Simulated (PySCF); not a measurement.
# C₃H₂S: excited-state relaxation

Aim: compute the excited-state relaxation of C₃H₂S (`C#CC=S`).

Programs: PySCF 2.14.0, with routines of our own; each step states its level. All values are computed. Atoms count from 0.

## 1. The system as given

6 atoms, charge 0, multiplicity 1; geometry from: GFN2-xTB.

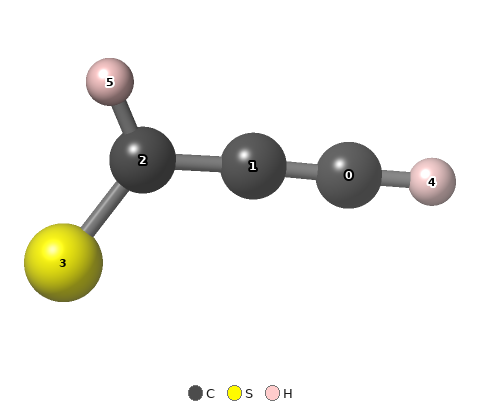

The starting geometry (carbon dark grey, sulfur yellow, hydrogen pink).

## 2. Geometry optimisation at PBE0/def2-TZVP

The job: settings as JSON, then the geometry in Å.

```
{"job": {"xc": "PBE0", "basis": "def2-TZVP", "grid": 1, "kind": "geom"}, "charge": 0, "multiplicity": 1}
C      1.542056    -0.199507    -0.060413
C      0.359889     0.031537    -0.006518
C     -1.016107     0.241430     0.049004
S     -2.110732    -0.956426    -0.088169
H      2.575011    -0.382396    -0.105471
H     -1.346995     1.267351     0.189992
```

Launch:

```console
OMP_NUM_THREADS=1 python excited_run.py task.json out
```

One launch serves the whole session: the jobs run in the order shown.

Output:

```text
step   0  E = -513.37992403  max force = 0.013834
step   1  E = -513.37278186  max force = 0.027662
step   2  E = -513.37625318  max force = 0.021342
step   3  E = -513.37941784  max force = 0.005951
step   4  E = -513.38036607  max force = 0.003079
step   5  E = -513.38053140  max force = 0.001125
step   6  E = -513.38055302  max force = 0.000772
step   7  E = -513.38056320  max force = 0.000624
step   8  E = -513.38056586  max force = 0.000402
optimisation converged
```

It took 44 s on 1 thread of Arm Neoverse N1, shared host; peak memory 0.48 GiB.

The steps of the relaxation: (the energy doesn't fall at every step)

| step | energy from step 0 (eV) | largest force component (eV/Å) |
| --- | --- | --- |
| 0 | 0.0000 | 0.7114 |
| 1 | 0.1943 | 1.4224 |
| 2 | 0.0999 | 1.0975 |
| 3 | 0.0138 | 0.3060 |
| 4 | -0.0120 | 0.1583 |
| 5 | -0.0165 | 0.0578 |
| 6 | -0.0171 | 0.0397 |
| 7 | -0.0174 | 0.0321 |
| 8 | -0.0175 | 0.0207 |

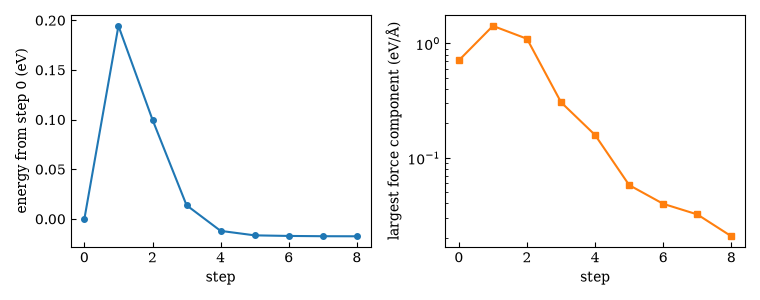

Energy and largest force along the relaxation.

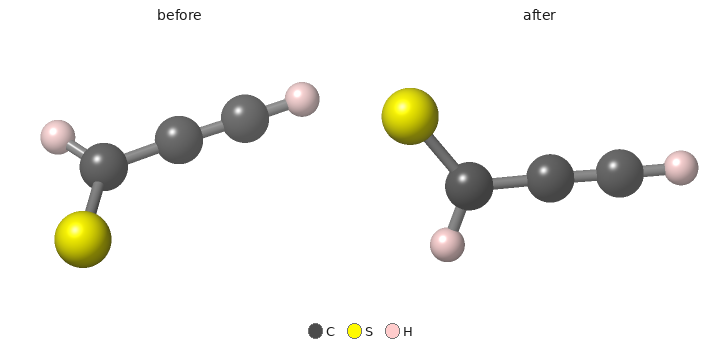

Before and after, at one scale.

Distances of close pairs at the start and the end, largest changes first:

| bond | before (Å) | after (Å) | change (Å) |
| --- | --- | --- | --- |
| C1–C2 | 1.393 | 1.408 | +0.015 |
| C0–H4 | 1.050 | 1.065 | +0.015 |
| C2–S3 | 1.628 | 1.618 | -0.011 |
| C2–H5 | 1.087 | 1.092 | +0.005 |
| C0–C1 | 1.206 | 1.205 | -0.001 |

The next job starts from the end point, and lists it.

| at the end point | value |
| --- | --- |
| point group (found at 0.08 Å tolerance) | Cs |
| rotational constants (GHz, main isotopes) | 43.538, 3.125, 2.916 |
| dipole moment (D) | 2.20 |

## 3. Excited-state relaxation: TDA PBE0/def2-TZVP

The job: settings as JSON, then the geometry in Å.

```
{"job": {"kind": "xopt", "state": "S1", "method": "TDA", "freq": true, "xc": "PBE0", "basis": "def2-TZVP", "grid": 1}, "charge": 0, "multiplicity": 1}
C      1.405763    -0.588605    -0.342615
C      0.309571    -0.146535    -0.108161
C     -0.983120     0.355764     0.136626
S     -1.399933     1.254844     1.415061
H      2.380933    -0.971774    -0.533890
H     -1.727903     0.090971    -0.617088
```

With the program's defaults for keys left out, this is: TDA PBE0/def2-TZVP excited-state geometry optimisation, gas phase.

Output:

```text
final grid: 26800 points
cycle   1  E = -513.3515289708  dE =  5.310e-01  |g| = 3.232e-01  |ddm| = 2.461e+00
cycle   2  E = -513.3301723408  dE =  2.136e-02  |g| = 4.334e-01  |ddm| = 9.497e-01
cycle   3  E = -513.3762538016  dE = -4.608e-02  |g| = 1.237e-01  |ddm| = 6.138e-01
cycle   4  E = -513.3800062080  dE = -3.752e-03  |g| = 4.466e-02  |ddm| = 1.238e-01
cycle   5  E = -513.3805029988  dE = -4.968e-04  |g| = 1.608e-02  |ddm| = 3.899e-02
cycle   6  E = -513.3805552223  dE = -5.222e-05  |g| = 5.666e-03  |ddm| = 1.492e-02
cycle   7  E = -513.3805651021  dE = -9.880e-06  |g| = 1.683e-03  |ddm| = 7.696e-03
cycle   8  E = -513.3805658471  dE = -7.450e-07  |g| = 2.203e-04  |ddm| = 2.041e-03
cycle   9  E = -513.3805658618  dE = -1.471e-08  |g| = 6.505e-05  |ddm| = 3.919e-04
cycle  10  E = -513.3805658631  dE = -1.265e-09  |g| = 1.124e-05  |ddm| = 1.836e-04
cycle  11  E = -513.3805658631  dE = -3.979e-11  |g| = 3.221e-06  |ddm| = 2.365e-05
converged SCF energy = -513.3805658631

vertical S1 at the ground-state geometry: 2.0639 eV
step    E(state)/Eh    max force   excitation/eV  root
  0    -513.30258405   0.059909     2.1031      1
  1    -513.30608308   0.015938     1.8566      1
  2    -513.30785452   0.007282     1.8347      1
  3    -513.30871943   0.005633     1.8380      1
  4    -513.30881644   0.001267     1.8317      1
  5    -513.30883252   0.000743     1.8324      1
  6    -513.30883570   0.000578     1.8328      1
  7    -513.30883983   0.000389     1.8328      1
optimisation converged
vertical emission 1.8328 eV, adiabatic 1.9518 eV, Stokes shift 0.2311 eV, reorganisation 0.1122 (excited) and 0.1189 eV (ground)
zero-point change -0.0464 eV, 0-0 energy 1.9054 eV
frequencies of the excited state (cm-1): 154 385 470 524 585 689 811 1107 1290 2125 3152 3481
```

Wall time 8.6 min (1 thread of Arm Neoverse N1, shared host); peak memory 0.63 GiB.

From this job:

| quantity | value |
| --- | --- |
| vertical absorption, S1 | 2.06 eV |
| adiabatic energy, S1 | 1.95 eV |
| vertical emission, S1 | 1.83 eV |
| Stokes shift, S1 | 0.23 eV |
| geometry moved (RMSD), S1 | 0.048 Å |

Bonds of the start that changed most:

| bond | start (Å) | end (Å) |
| --- | --- | --- |
| C2–S3 | 1.618 | 1.690 |
| C1–C2 | 1.408 | 1.375 |
| C0–C1 | 1.205 | 1.215 |
| C2–H5 | 1.092 | 1.087 |
| C0–H4 | 1.065 | 1.064 |

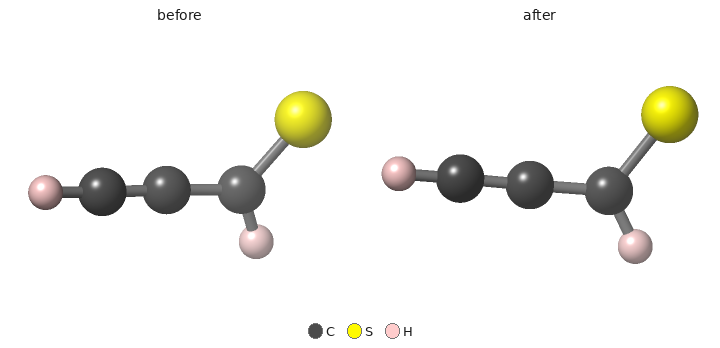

Before and after.

## 4. Excited-state relaxation: UKS PBE0/def2-TZVP

The job: settings as JSON, then the geometry in Å.

```
{"job": {"kind": "xopt", "state": "T1", "method": "UKS", "freq": true, "xc": "PBE0", "basis": "def2-TZVP", "grid": 1}, "charge": 0, "multiplicity": 1}
C      1.405763    -0.588605    -0.342615
C      0.309571    -0.146535    -0.108161
C     -0.983120     0.355764     0.136626
S     -1.399933     1.254844     1.415061
H      2.380933    -0.971774    -0.533890
H     -1.727903     0.090971    -0.617088
```

With the program's defaults for keys left out, this is: UKS PBE0/def2-TZVP excited-state geometry optimisation, gas phase.

Output:

```text
final grid: 26800 points
cycle   1  E = -513.3515289708  dE =  5.310e-01  |g| = 3.232e-01  |ddm| = 2.461e+00
cycle   2  E = -513.3301723408  dE =  2.136e-02  |g| = 4.334e-01  |ddm| = 9.497e-01
cycle   3  E = -513.3762538016  dE = -4.608e-02  |g| = 1.237e-01  |ddm| = 6.138e-01
cycle   4  E = -513.3800062080  dE = -3.752e-03  |g| = 4.466e-02  |ddm| = 1.238e-01
cycle   5  E = -513.3805029988  dE = -4.968e-04  |g| = 1.608e-02  |ddm| = 3.899e-02
cycle   6  E = -513.3805552223  dE = -5.222e-05  |g| = 5.666e-03  |ddm| = 1.492e-02
cycle   7  E = -513.3805651021  dE = -9.880e-06  |g| = 1.683e-03  |ddm| = 7.696e-03
cycle   8  E = -513.3805658471  dE = -7.450e-07  |g| = 2.203e-04  |ddm| = 2.041e-03
cycle   9  E = -513.3805658618  dE = -1.471e-08  |g| = 6.505e-05  |ddm| = 3.919e-04
cycle  10  E = -513.3805658631  dE = -1.265e-09  |g| = 1.124e-05  |ddm| = 1.836e-04
cycle  11  E = -513.3805658631  dE = -3.979e-11  |g| = 3.221e-06  |ddm| = 2.365e-05
converged SCF energy = -513.3805658631

vertical T1 at the ground-state geometry: 1.5111 eV
step    E(state)/Eh    max force   <S^2>
  0    -513.32285312   0.064122    2.0188
  1    -513.32742749   0.012920    2.0243
  2    -513.32927646   0.006614    2.0236
  3    -513.32999938   0.003467    2.0234
  4    -513.33005783   0.001153    2.0235
  5    -513.33006777   0.000662    2.0235
  6    -513.33007283   0.000435    2.0235
  7    -513.33007638   0.000317    2.0235
optimisation converged
vertical emission 1.2167 eV, adiabatic 1.3739 eV, Stokes shift 0.2945 eV, reorganisation 0.1372 (excited) and 0.1572 eV (ground)
zero-point change -0.0629 eV, 0-0 energy 1.3110 eV
frequencies of the excited state (cm-1): 152 390 454 461 503 688 788 1092 1260 2070 3170 3478
```

It took 5.4 min on 1 thread of Arm Neoverse N1, shared host; peak memory 0.6 GiB.

Key values:

| quantity | value |
| --- | --- |
| vertical gap at the ground-state geometry, T1 | 1.51 eV |
| adiabatic energy, T1 | 1.37 eV |
| vertical gap at the relaxed geometry, T1 | 1.22 eV |
| difference of the two gaps, T1 | 0.29 eV |
| geometry moved (RMSD), T1 | 0.065 Å |

Bonds of the start that changed most:

| bond | start (Å) | end (Å) |
| --- | --- | --- |
| C2–S3 | 1.618 | 1.703 |
| C1–C2 | 1.408 | 1.375 |
| C0–C1 | 1.205 | 1.216 |
| C2–H5 | 1.092 | 1.086 |
| C0–H4 | 1.065 | 1.064 |

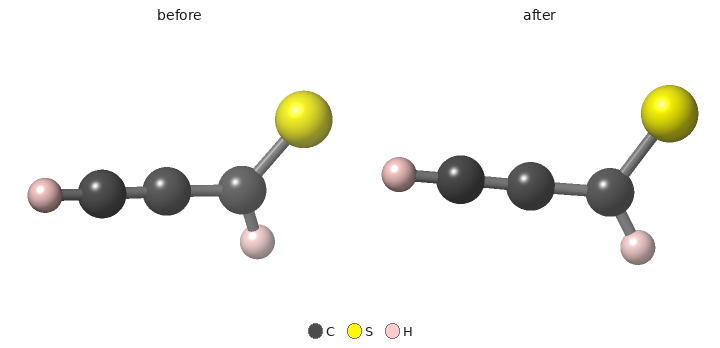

Before and after.

## 5. Outcome

| quantity | value |
| --- | --- |
| point group | Cs |
| rotational constants (main isotopes) | 43.54, 3.13, 2.92 GHz |
| vertical absorption, S1 (step 3, TDA PBE0/def2-TZVP) | 2.06 eV |
| adiabatic energy, S1 (step 3, TDA PBE0/def2-TZVP) | 1.95 eV |
| vertical emission, S1 (step 3, TDA PBE0/def2-TZVP) | 1.83 eV |
| Stokes shift, S1 (step 3, TDA PBE0/def2-TZVP) | 0.23 eV |
| vertical gap at the ground-state geometry, T1 (step 4, UKS PBE0/def2-TZVP) | 1.51 eV |
| adiabatic energy, T1 (step 4, UKS PBE0/def2-TZVP) | 1.37 eV |
| vertical gap at the relaxed geometry, T1 (step 4, UKS PBE0/def2-TZVP) | 1.22 eV |
| difference of the two gaps, T1 (step 4, UKS PBE0/def2-TZVP) | 0.29 eV |

Relaxing lowered the energy by 0.017 eV in 8 steps; the close pair that moved most is C1–C2, from 1.393 to 1.408 Å. In step 3 (excited-state relaxation), among the bonds C2–S3 changes most, from 1.618 to 1.690 Å. In step 4 (excited-state relaxation), among the bonds C2–S3 changes most, from 1.618 to 1.703 Å. ΔSCF (UKS) and response values aren't on one footing and may follow different states, so their differences aren't method errors alone, and singlets and triplets from the two don't rank.
